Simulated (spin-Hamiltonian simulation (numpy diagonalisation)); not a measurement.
# Cu²⁺: a simulated EPR spectrum

This powder spectrum is simulated, not measured: a spin Hamiltonian for Cu²⁺ in a compressed octahedron with chosen parameters was diagonalised for many field directions at 9.5 GHz.

| parameter | value |
| --- | --- |
| electron spin S | 1/2 |
| g along x, y, z | 2.2460, 2.2460, 2.0162 |
| A(⁶³Cu) along x, y, z (MHz) | −56.3, −20.8, 231 |
| isotopes | natural |
| neighbouring atoms | 4 × N, 15.2 MHz (isotropic) and a dipolar part of 0.650 MHz to ¹⁴N |
| microwave frequency (GHz) | 9.5 |
| line width, peak to peak (mT) | 1.5 |

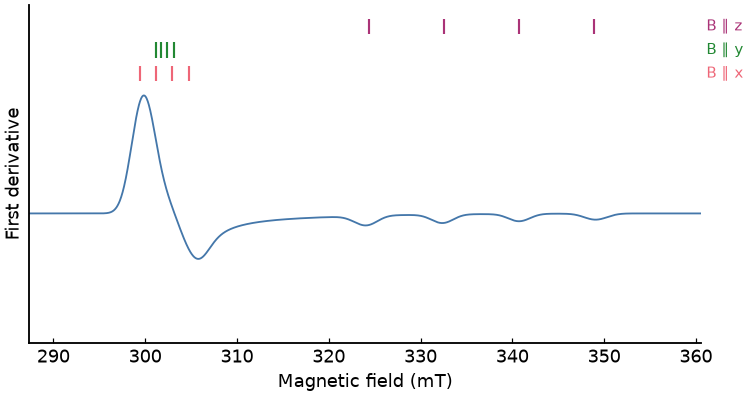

The marks above the curve show where single crystallites absorb with the field along the named axis, the nucleus included.

## Questions

1. How do the four marks for a field along z give the size of the hyperfine constant?

## Answers

1. They run from 324.4 to 348.9 mT, 8.19 mT a step. With g = 2.016, |A| = g μ_B ΔB / h = 231 MHz.
